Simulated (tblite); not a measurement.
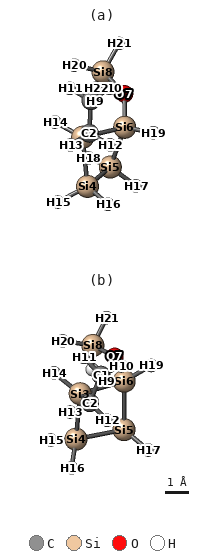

The structure of C₂H₁₄OSi₅ before (top) and after (bottom) a relaxation, at one scale.

The picture is a ball-and-stick view, seen from a free direction.

The calculation used GFN2-xTB geometry optimisation, gas phase (tblite 0.8.0). 

> Describe what moved and what it gained.

The largest move after the best rigid fit is that of H18, 1.73 Å. Largest moves by element: H 1.73 Å, Si 0.86 Å, C 0.72 Å, O 0.53 Å. Some distances before and after: Si3–Si6 2.279 → 2.365 Å, Si3–Si4 2.298 → 2.376 Å, Si4–Si5 2.288 → 2.366 Å, Si5–Si6 2.295 → 2.360 Å. Among the angles between lasting bonds that change: O7–Si6–H19 112.0° → 98.1°, Si3–Si6–H19 113.0° → 126.4°, Si5–Si6–H19 113.7° → 125.3°. Among other motions, torsion angles change about Si3–Si4 by about 40°, Si4–Si5 by about 40°. Over 258 geometry steps the energy falls by 17.8 kcal/mol. The run took 13 s on 1 thread of Intel(R) Xeon(R) Processor @ 2.50GHz, on a shared host.
